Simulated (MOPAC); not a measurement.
**Geometry relaxation of BSiH2F3 (charge +1) (part 1 of 2)**

BSiH2F3, charge +1, multiplicity 2, computed with PM6, unrestricted (MOPAC 23.2.5).

The geometry was optimised with PM6.

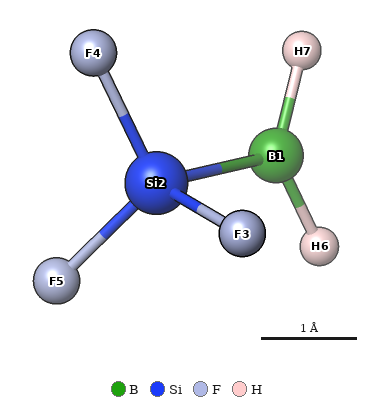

**Figure 1.** The starting structure (ball-and-stick view, seen at a tilt; atoms are numbered from 1 in the order of the input).

Key numbers

| quantity | value |
| --- | --- |
| outcome | converged |
| total energy | −57.445699 hartree |
| dispersion energy | 0.000000 hartree |
| heat of formation | −15.79 kcal/mol |
| basis functions | 27 |
| largest force | 0.001 eV/Å |
| ⟨S²⟩ | 0.752 |
| hardware | 1 thread of Intel Xeon (Granite Rapids), 96 GiB of memory available, shared host |
| peak memory | 0.083 GiB |

Notes

MOPAC's energies along a path are heats of formation.

Input (input.mop)
```
PM6 CHARGE=1 UHF DOUBLET CYCLES=300 GNORM=0.05 DISP AUX(PRECISION=6) THREADS=1
PM6 optimise

B 0.228588 1 -1.071214 1 0.297145 1
Si -0.157784 1 0.798735 1 -0.255904 1
F 1.229459 1 1.361962 1 -0.686643 1
F -1.175778 1 0.750430 1 -1.437158 1
F -0.769851 1 1.492863 1 0.998601 1
H 0.832478 1 -1.234614 1 1.303313 1
H -0.137421 1 -1.967553 1 -0.384742 1
```

Launched with:
```bash
mopac input.mop
```

What the program printed
```
MOPAC v23.2.5
PM6 CALCULATION RESULTS

 *  PM6        - The PM6 Hamiltonian to be used
 *  DOUBLET    - SPIN STATE DEFINED AS A DOUBLET
 *  UHF        - UNRESTRICTED HARTREE-FOCK CALCULATION
 *
 *
 *
 *                 CHARGE ON SYSTEM = +1
 *
 *
 *
 *  THREADS=1  - MULTI-THREADING NOT USED
 *  CYCLES=    - DO A MAXIMUM OF 300 STEPS
 *  GNORM      - EXIT WHEN GRADIENT NORM DROPS BELOW 0.050
 *  AUX        - OUTPUT AUXILIARY INFORMATION
 *  DISP       - PRINT DISPERSION AND HYDROGEN BOND ENERGIES
PM6 CHARGE=1 UHF DOUBLET CYCLES=300 GNORM=0.05 DISP AUX(PRECISION=6) THREADS=1
 PM6 optimise

   ATOM   CHEMICAL          X               Y               Z
  NUMBER   SYMBOL      (ANGSTROMS)     (ANGSTROMS)     (ANGSTROMS)

     1       B          0.22858800  *  -1.07121400  *   0.29714500  *
     2      Si         -0.15778400  *   0.79873500  *  -0.25590400  *
     3       F          1.22945900  *   1.36196200  *  -0.68664300  *
     4       F         -1.17577800  *   0.75043000  *  -1.43715800  *
     5       F         -0.76985100  *   1.49286300  *   0.99860100  *
     6       H          0.83247800  *  -1.23461400  *   1.30331300  *
     7       H         -0.13742100  *  -1.96755300  *  -0.38474200  *

          CARTESIAN COORDINATES

    NO.       ATOM           X           Y           Z

     1         B          0.2286     -1.0712      0.2971
     2        Si         -0.1578      0.7987     -0.2559
     3         F          1.2295      1.3620     -0.6866
     4         F         -1.1758      0.7504     -1.4372
     5         F         -0.7699      1.4929      0.9986
     6         H          0.8325     -1.2346      1.3033
     7         H         -0.1374     -1.9676     -0.3847

           Empirical Formula: H2 B Si F3  =     7 atoms

      MOLECULAR POINT GROUP   :   C1

 DOUBLET STATE CALCULATION

          UHF CALCULATION, NO. OF ALPHA ELECTRONS =   15
                           NO. OF BETA  ELECTRONS =   14

          Geometry optimization using EF

          DIAGONAL MATRIX USED AS START HESSIAN
```

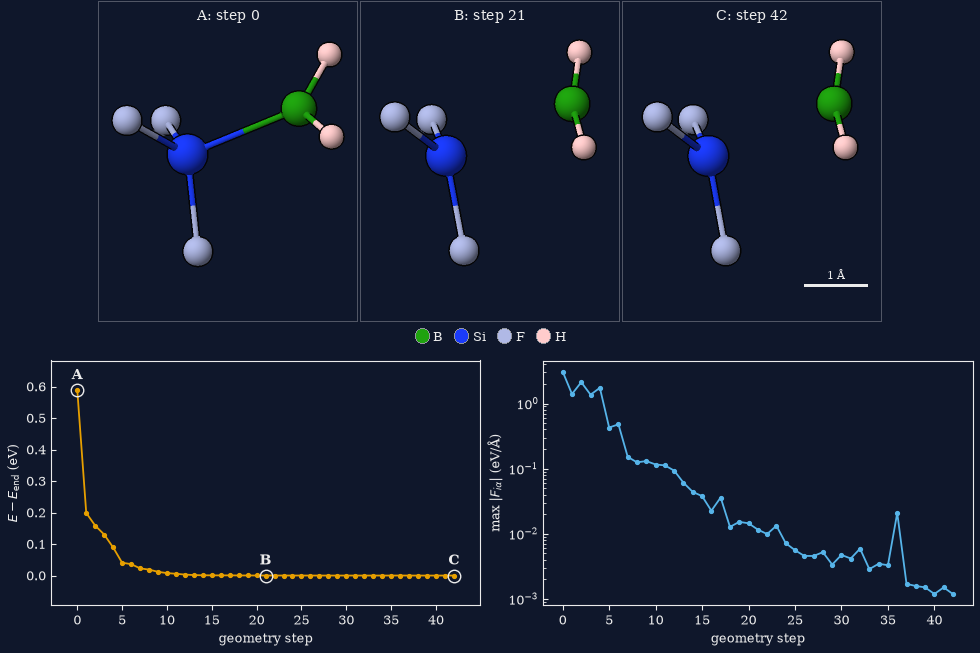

**Figure 2.** Frames of the relaxation (ball-and-stick view, seen at a tilt) above the curves, on which the letters mark them (steps are counted from 0).

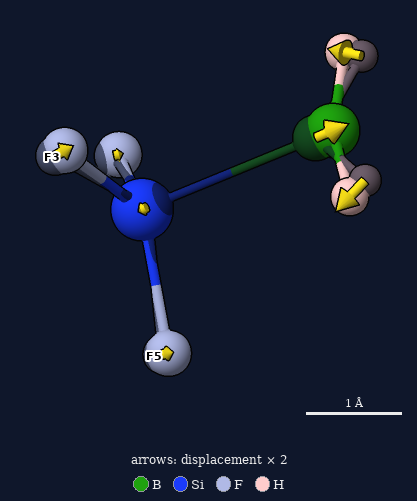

**Figure 3.** Start (faint) and end (solid) with the displacements as yellow arrows, magnified 2 times (ball-and-stick view, seen at a tilt). The two geometries are laid on each other by the best rigid fit. Over 42 geometry steps the energy falls by 0.589 eV. The largest force component goes from 3.1 to 0.0012 eV/Å. The largest move after the best rigid fit is that of H6, 0.24 Å. By element the largest moves are H 0.24 Å, B 0.21 Å, F 0.12 Å, Si 0.06 Å. Among the contacts that change: B1–Si2 1.988 → 2.256 Å, Si2–F3 1.558 → 1.541 Å, B1–H6 1.185 → 1.178 Å. Among the angles that change: H6–B1–H7 122.8° → 163.4°, F4–Si2–F5 111.5° → 115.8°, F3–Si2–F4 112.5° → 116.5°. (Atoms are counted from 1 in the order of the input.)

```
 CYCLE:     1 TIME:   0.008 TIME LEFT:  2.00D  GRAD.:   102.716 HEAT: -2.215337
 CYCLE:     2 TIME:   0.000 TIME LEFT:  2.00D  GRAD.:    60.795 HEAT: -11.20725
 CYCLE:     3 TIME:   0.004 TIME LEFT:  2.00D  GRAD.:    81.752 HEAT: -12.13114
 CYCLE:     4 TIME:   0.000 TIME LEFT:  2.00D  GRAD.:    61.167 HEAT: -12.78308
 CYCLE:     5 TIME:   0.004 TIME LEFT:  2.00D  GRAD.:    56.255 HEAT: -13.72938
 CYCLE:     6 TIME:   0.004 TIME LEFT:  2.00D  GRAD.:    20.487 HEAT: -14.84702
 CYCLE:     7 TIME:   0.000 TIME LEFT:  2.00D  GRAD.:    20.492 HEAT: -14.94918
 CYCLE:     8 TIME:   0.000 TIME LEFT:  2.00D  GRAD.:     7.273 HEAT: -15.25835
 CYCLE:     9 TIME:   0.004 TIME LEFT:  2.00D  GRAD.:     6.084 HEAT: -15.35212
 CYCLE:    10 TIME:   0.000 TIME LEFT:  2.00D  GRAD.:     6.488 HEAT: -15.51226
 CYCLE:    11 TIME:   0.000 TIME LEFT:  2.00D  GRAD.:     5.182 HEAT: -15.60578
 CYCLE:    12 TIME:   0.004 TIME LEFT:  2.00D  GRAD.:     4.458 HEAT: -15.65494
 CYCLE:    13 TIME:   0.000 TIME LEFT:  2.00D  GRAD.:     4.344 HEAT: -15.71566
 CYCLE:    14 TIME:   0.000 TIME LEFT:  2.00D  GRAD.:     3.628 HEAT: -15.75022
 CYCLE:    15 TIME:   0.004 TIME LEFT:  2.00D  GRAD.:     2.226 HEAT: -15.76790
 CYCLE:    16 TIME:   0.000 TIME LEFT:  2.00D  GRAD.:     1.501 HEAT: -15.77114
 CYCLE:    17 TIME:   0.000 TIME LEFT:  2.00D  GRAD.:     1.042 HEAT: -15.77563
 CYCLE:    18 TIME:   0.004 TIME LEFT:  2.00D  GRAD.:     1.492 HEAT: -15.77112
 CYCLE:    19 TIME:   0.000 TIME LEFT:  2.00D  GRAD.:     0.655 HEAT: -15.77880
 CYCLE:    20 TIME:   0.004 TIME LEFT:  2.00D  GRAD.:     0.609 HEAT: -15.77980
 CYCLE:    21 TIME:   0.000 TIME LEFT:  2.00D  GRAD.:     0.514 HEAT: -15.78184
 CYCLE:    22 TIME:   0.000 TIME LEFT:  2.00D  GRAD.:     0.595 HEAT: -15.78353
 CYCLE:    23 TIME:   0.004 TIME LEFT:  2.00D  GRAD.:     0.508 HEAT: -15.78407
 CYCLE:    24 TIME:   0.000 TIME LEFT:  2.00D  GRAD.:     0.552 HEAT: -15.78359
 CYCLE:    25 TIME:   0.000 TIME LEFT:  2.00D  GRAD.:     0.361 HEAT: -15.78493
 CYCLE:    26 TIME:   0.004 TIME LEFT:  2.00D  GRAD.:     0.318 HEAT: -15.78524
 CYCLE:    27 TIME:   0.000 TIME LEFT:  2.00D  GRAD.:     0.220 HEAT: -15.78569
 CYCLE:    28 TIME:   0.004 TIME LEFT:  2.00D  GRAD.:     0.171 HEAT: -15.78589
 CYCLE:    29 TIME:   0.000 TIME LEFT:  2.00D  GRAD.:     0.263 HEAT: -15.78577
 CYCLE:    30 TIME:   0.004 TIME LEFT:  2.00D  GRAD.:     0.177 HEAT: -15.78604
 CYCLE:    31 TIME:   0.000 TIME LEFT:  2.00D  GRAD.:     0.171 HEAT: -15.78595
 CYCLE:    32 TIME:   0.004 TIME LEFT:  2.00D  GRAD.:     0.147 HEAT: -15.78612
 CYCLE:    33 TIME:   0.000 TIME LEFT:  2.00D  GRAD.:     0.266 HEAT: -15.78586
 CYCLE:    34 TIME:   0.000 TIME LEFT:  2.00D  GRAD.:     0.157 HEAT: -15.78621
 CYCLE:    35 TIME:   0.004 TIME LEFT:  2.00D  GRAD.:     0.122 HEAT: -15.78627
 CYCLE:    36 TIME:   0.000 TIME LEFT:  2.00D  GRAD.:     0.119 HEAT: -15.78637
 CYCLE:    37 TIME:   0.000 TIME LEFT:  2.00D  GRAD.:     0.724 HEAT: -15.78380
 CYCLE:    38 TIME:   0.004 TIME LEFT:  2.00D  GRAD.:     0.081 HEAT: -15.78662
 CYCLE:    39 TIME:   0.000 TIME LEFT:  2.00D  GRAD.:     0.083 HEAT: -15.78665
 CYCLE:    40 TIME:   0.004 TIME LEFT:  2.00D  GRAD.:     0.062 HEAT: -15.78667
 CYCLE:    41 TIME:   0.000 TIME LEFT:  2.00D  GRAD.:     0.056 HEAT: -15.78669
 CYCLE:    42 TIME:   0.000 TIME LEFT:  2.00D  GRAD.:     0.083 HEAT: -15.78646
 CYCLE:    43 TIME:   0.004 TIME LEFT:  2.00D  GRAD.:     0.044 HEAT: -15.78669

     GRADIENT =  0.04386 IS LESS THAN CUTOFF =  0.05000

 -------------------------------------------------------------------------------
 PM6 CHARGE=1 UHF DOUBLET CYCLES=300 GNORM=0.05 DISP AUX(PRECISION=6) THREADS=1
 PM6 optimise

     GEOMETRY OPTIMISED USING EIGENVECTOR FOLLOWING (EF).
     SCF FIELD WAS ACHIEVED

                              PM6 CALCULATION

          FINAL HEAT OF FORMATION =        -15.78670 KCAL/MOL =     -66.05153 KJ/MOL

          TOTAL ENERGY            =     -36047.72020 KCAL/MOL = ELECTRONIC ENERGY + CORE-CORE REPULSION
          ENERGY OF ATOMS         =      36031.93351 KCAL/MOL
                              SUM =        -15.78670 KCAL/MOL
          DISPERSION ENERGY       =          0.00000 KCAL/MOL
                              SUM =        -15.78670 KCAL/MOL = FINAL HEAT OF FORMATION

          TOTAL ENERGY            =      -1563.17710 EV
          ELECTRONIC ENERGY       =      -3413.15932 EV
          CORE-CORE REPULSION     =       1849.98222 EV
          COSMO AREA              =        112.90 SQUARE ANGSTROMS
          COSMO VOLUME            =        101.95 CUBIC ANGSTROMS

          GRADIENT NORM           =          0.04386          =       0.01658 PER ATOM
          IONIZATION POTENTIAL    =         14.441565 EV
          ALPHA SOMO LUMO (EV)    =        -14.442 -6.355
          BETA  SOMO LUMO (EV)    =        -18.784 -8.431
          NO. OF ALPHA ELECTRONS  =         15
          NO. OF BETA  ELECTRONS  =         14
          MOLECULAR WEIGHT        =         97.9065         POINT GROUP:  C1

          MOLECULAR DIMENSIONS (Angstroms)

            Atom       Atom       Distance
            H     6    F     4     3.84341
            H     7    F     5     3.63325
            F     5    F     3     2.32307

          SCF CALCULATIONS        =         46

          WALL-CLOCK TIME         =      0.078 SECONDS
          COMPUTATION TIME        =      0.075 SECONDS

   ATOM   CHEMICAL          X               Y               Z
  NUMBER   SYMBOL      (ANGSTROMS)     (ANGSTROMS)     (ANGSTROMS)

     1       B          0.28244013  *  -1.21973118  *   0.34574499  *
     2      Si         -0.18955511  *   0.89433923  *  -0.28634632  *
     3       F          1.24716334  *   1.29608169  *  -0.67163211  *
     4       F         -1.18951480  *   0.73144795  *  -1.44270579  *
     5       F         -0.76417289  *   1.47085134  *   1.01953627  *
     6       H          0.82548268  *  -0.96037911  *   1.35895394  *
     7       H         -0.18095384  *  -1.79607020  *  -0.57082497  *

                             CARTESIAN COORDINATES

   1    B        0.282440133    -1.219731184     0.345744987
   2   Si       -0.189555107     0.894339229    -0.286346317
   3    F        1.247163344     1.296081692    -0.671632112
   4    F       -1.189514802     0.731447948    -1.442705794
   5    F       -0.764172890     1.470851335     1.019536274
   6    H        0.825482683    -0.960379106     1.358953938
   7    H       -0.180953841    -1.796070198    -0.570824966

           Empirical Formula: H2 B Si F3  =     7 atoms

      MOLECULAR POINT GROUP   :   C1

          ALPHA EIGENVALUES
 -46.61291 -46.58864 -46.00679 -23.98355 -22.39715 -21.65751 -21.64435 -20.94829
 -20.82503 -20.81037 -20.64388 -20.57913 -20.02434 -18.98213 -14.44156  -6.35460
  -5.45363  -4.61158  -4.45885  -3.76401  -3.30914  -3.25805  -2.79490  -2.60451
  -0.67363  -0.60302   0.27069

           BETA EIGENVALUES
 -46.54869 -46.52563 -45.95676 -23.70288 -22.18941 -21.66134 -21.64450 -20.88661
 -20.86040 -20.84546 -20.59451 -20.54989 -20.07763 -18.78430  -8.43073  -6.06386
  -4.82204  -4.49939  -4.35111  -3.60588  -3.19819  -3.14976  -2.85348  -2.38978
  -0.42490  -0.36436   0.45848

              NET ATOMIC CHARGES AND DIPOLE CONTRIBUTIONS

  ATOM NO.   TYPE          CHARGE      No. of ELECS.   s-Pop       p-Pop       d-Pop
    1          B           0.538655        2.4613     1.20807     1.25327
    2         Si           1.013720        2.9863     0.86254     0.77611     1.34763
    3          F          -0.234603        7.2346     1.92592     5.30868
    4          F          -0.226921        7.2269     1.92552     5.30140
    5          F          -0.230435        7.2304     1.92565     5.30478
    6          H           0.069922        0.9301     0.93008
    7          H           0.069662        0.9303     0.93034
 DIPOLE           X         Y         Z       TOTAL
 POINT-CHG.     1.499    -7.320     2.159     7.778
 HYBRID        -0.157     0.826    -0.234     0.873
 SUM            1.343    -6.494     1.926     6.905

          ATOMIC ORBITAL ELECTRON POPULATIONS

     Atom    s        px        py        pz      x^2-y^2     xz        z^2       yz        xy
    1  B   1.20807   0.18281   0.44848   0.62199
    2 Si   0.86254   0.24388   0.28537   0.24687   0.29544   0.33591   0.28482   0.22546   0.20601
    3  F   1.92592   1.63584   1.82298   1.84986
    4  F   1.92552   1.75425   1.82830   1.71885
    5  F   1.92565   1.82884   1.80743   1.66852
    6  H   0.93008
    7  H   0.93034

                    (SZ)    =    0.500000
                    (S**2)  =    0.751697

          ATOMIC ORBITAL SPIN POPULATIONS

    Atom   Total    s     px     py     pz   x^2-y^2  xz     z^2    yz     xy
         Atomic
    1  B  0.3962  0.010  0.022  0.329  0.036
    2 Si  0.5133  0.221  0.003  0.076  0.007  0.118  0.003  0.032  0.040  0.015
    3  F  0.0232  0.000  0.018  0.005  0.001
    4  F  0.0223  0.000  0.010 -0.002  0.015
    5  F  0.0225  0.000  0.003  0.007  0.013
    6  H  0.0111  0.011
    7  H  0.0114  0.011

 *                    *
 * JOB ENDED NORMALLY *
 *                    *

 TOTAL JOB TIME:             0.08 SECONDS

 == MOPAC DONE ==
```

Trajectory as extended XYZ (Å, eV, eV/Å), 43 frames, from step=0 to step=42
```
7
Properties=species:S:1:pos:R:3:forces:R:3 step=0 energy=-0.09607
B     0.2286   -1.0712    0.2971    0.6814  -3.0875   0.9235
Si   -0.1578    0.7987   -0.2559   -0.5361   2.2584  -0.6909
F     1.2295    1.3620   -0.6866   -0.3902  -0.3212   0.1814
F    -1.1758    0.7504   -1.4372    0.3635  -0.0995   0.4207
F    -0.7699    1.4929    0.9986    0.2315  -0.3503  -0.3549
H     0.8325   -1.2346    1.3033    0.1110   1.0210   0.2587
H    -0.1374   -1.9676   -0.3847   -0.4611   0.5791  -0.7384
7
Properties=species:S:1:pos:R:3:forces:R:3 step=1 energy=-0.48599
B     0.2457   -1.1945    0.3585   -0.3174  -0.8075  -0.9534
Si   -0.1692    0.8880   -0.3118   -0.0656   0.0086   0.9778
F     1.2198    1.3549   -0.6730    0.5064   0.1424  -0.2286
F    -1.1694    0.7488   -1.3981   -0.5270  -0.0840  -0.7737
F    -0.7644    1.4717    0.9792    0.0348  -0.0134   0.0117
H     0.8360   -1.1952    1.3191    0.7218   0.5249   1.3979
H    -0.1463   -1.9445   -0.4507   -0.3531   0.2291  -0.4318
7
Properties=species:S:1:pos:R:3:forces:R:3 step=2 energy=-0.52606
B     0.2478   -1.2528    0.3374    1.2465   0.4263   2.1247
Si   -0.1735    0.9181   -0.2644    0.0006  -0.6979  -1.0593
F     1.2258    1.3576   -0.6930    0.2266   0.0753   0.0583
F    -1.1776    0.7375   -1.4267    0.1214   0.0061   0.1865
F    -0.7600    1.4766    0.9721   -0.3228   0.4197   0.8892
H     0.8515   -1.1624    1.4109   -0.7258   0.2285  -1.2040
H    -0.1554   -1.9298   -0.4822   -0.5465  -0.4580  -0.9954
7
Properties=species:S:1:pos:R:3:forces:R:3 step=3 energy=-0.55433
B     0.2577   -1.2673    0.3926   -0.1670  -0.9415  -1.1610
Si   -0.1760    0.9052   -0.2768   -0.3815  -0.1659  -0.5880
F     1.2350    1.3641   -0.7103   -0.1396  -0.1022   0.1691
F    -1.1852    0.7447   -1.4713    0.4525   0.0192   0.6397
F    -0.7629    1.4860    1.0283    0.0892  -0.0665  -0.1159
H     0.8517   -1.1424    1.4182   -0.3173   0.1340  -0.3098
H    -0.1691   -1.9342   -0.5795    0.4636   1.1229   1.3658
7
Properties=species:S:1:pos:R:3:forces:R:3 step=4 energy=-0.59536
B     0.2587   -1.2687    0.3711    0.3269   0.0027   0.2640
Si   -0.1797    0.8883   -0.3207   -0.1074   0.5675   1.7409
F     1.2358    1.3670   -0.6890   -0.0403  -0.1088  -0.0706
F    -1.1771    0.7459   -1.4419   -0.2982  -0.0858  -0.4263
F    -0.7670    1.4976    1.0371    0.4715  -0.5940  -1.1533
H     0.8425   -1.1392    1.3881   -0.1183   0.2170  -0.0558
H    -0.1642   -1.9113   -0.5055   -0.2343   0.0014  -0.2989
7
Properties=species:S:1:pos:R:3:forces:R:3 step=5 energy=-0.64383
B     0.2629   -1.2739    0.3711    0.1160   0.0742  -0.0355
Si   -0.1832    0.8995   -0.2825    0.2273  -0.1213  -0.3013
F     1.2335    1.3639   -0.6937   -0.1456  -0.1113   0.1052
F    -1.1792    0.7478   -1.4445    0.0140  -0.0423   0.0674
F    -0.7602    1.4865    1.0012   -0.0732   0.0552   0.2070
H     0.8379   -1.1349    1.3707    0.1483   0.2503   0.3852
H    -0.1658   -1.9043   -0.5029   -0.2868  -0.1047  -0.4281
7
Properties=species:S:1:pos:R:3:forces:R:3 step=6 energy=-0.64826
B     0.2668   -1.2806    0.3725    0.1860  -0.1452   0.0483
Si   -0.1813    0.9061   -0.2871    0.0494  -0.2659  -0.1397
F     1.2301    1.3590   -0.6913    0.0477  -0.0356   0.0334
F    -1.1817    0.7455   -1.4419   -0.0010  -0.0379   0.0194
F    -0.7585    1.4869    1.0016   -0.0562   0.0530   0.1851
H     0.8414   -1.1188    1.4105   -0.3241   0.0670  -0.4791
H    -0.1735   -1.9042   -0.5463    0.0983   0.3647   0.3325
7
Properties=species:S:1:pos:R:3:forces:R:3 step=7 energy=-0.66166
B     0.2686   -1.2810    0.3721    0.0969  -0.0244  -0.0583
Si   -0.1802    0.8993   -0.2885   -0.0682  -0.1028   0.0174
F     1.2306    1.3592   -0.6900    0.0206  -0.0556   0.0303
F    -1.1825    0.7459   -1.4469    0.0487  -0.0381   0.0683
F    -0.7602    1.4915    1.0087    0.0343  -0.0589  -0.0291
H     0.8377   -1.1140    1.3909   -0.0854   0.1284  -0.0517
H    -0.1736   -1.8947   -0.5328   -0.0470   0.1515   0.0232
7
Properties=species:S:1:pos:R:3:forces:R:3 step=8 energy=-0.66573
B     0.2717   -1.2805    0.3687    0.0632   0.0430  -0.0415
Si   -0.1821    0.8947   -0.2888    0.0652  -0.0578   0.0855
F     1.2311    1.3572   -0.6865   -0.0128  -0.0717   0.0260
F    -1.1817    0.7460   -1.4416   -0.0318  -0.0506  -0.0321
F    -0.7600    1.4936    1.0045    0.0148  -0.0542  -0.0015
H     0.8343   -1.1028    1.3848   -0.0203   0.1249   0.0373
H    -0.1765   -1.8840   -0.5339   -0.0783   0.0663  -0.0737
7
Properties=species:S:1:pos:R:3:forces:R:3 step=9 energy=-0.67268
B     0.2804   -1.2791    0.3608   -0.0252   0.1305  -0.0252
Si   -0.1825    0.8858   -0.2851    0.0126   0.0023   0.0711
F     1.2304    1.3486   -0.6795    0.0094  -0.0693   0.0085
F    -1.1836    0.7434   -1.4404   -0.0047  -0.0496  -0.0093
F    -0.7594    1.4999    1.0026    0.0190  -0.0751  -0.0140
H     0.8265   -1.0681    1.3764    0.0540   0.0846   0.0996
H    -0.1860   -1.8550   -0.5468   -0.0650  -0.0234  -0.1308
```
